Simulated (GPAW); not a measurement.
# C chain with one Pt atom in line: one junction, four ways to compute it

The conductance of a C chain with one Pt atom in line at zero bias, for electrons of each energy, on one geometry (GPAW), by PBE and DZP basis; PBE and SZP basis; PBE and SZ basis; LDA and DZP basis. SZ, SZP and DZP are atomic-orbital bases of growing size. The atoms stand where they were built, without relaxation. Spin–orbit coupling is left out. Both spins are treated alike.

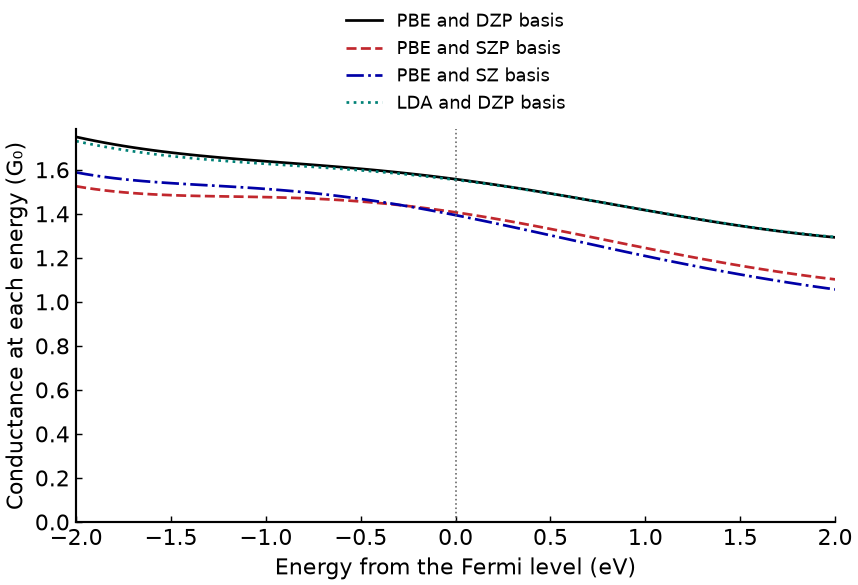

```
              run  conductance at the Fermi level (G₀ = 2e²/h)
PBE and DZP basis                                         1.56
PBE and SZP basis                                         1.41
 PBE and SZ basis                                         1.39
LDA and DZP basis                                         1.56
```

At the Fermi level the conductances lie within 12 % of each other. Over the whole window the curves differ from the first one by 0.17, 0.18 and 0.01 (root mean square). The largest difference from the first one anywhere in the window is 0.24 G₀.

Wall times in the study that this comes from, which may hold more runs than are used here (GPAW, transmission, PtC12, 13 atoms, k-mesh 1×1×4, transverse mesh 1×1), all on 1 thread of Arm Neoverse V2, shared host:

| level | basis | wall time |
| --- | --- | --- |
| PBE, LCAO | dzp | 24 s |
| PBE, LCAO | szp(dzp) | 18 s |
| PBE, LCAO | sz(dzp) | 13 s |
| LDA, LCAO | dzp | 21 s |
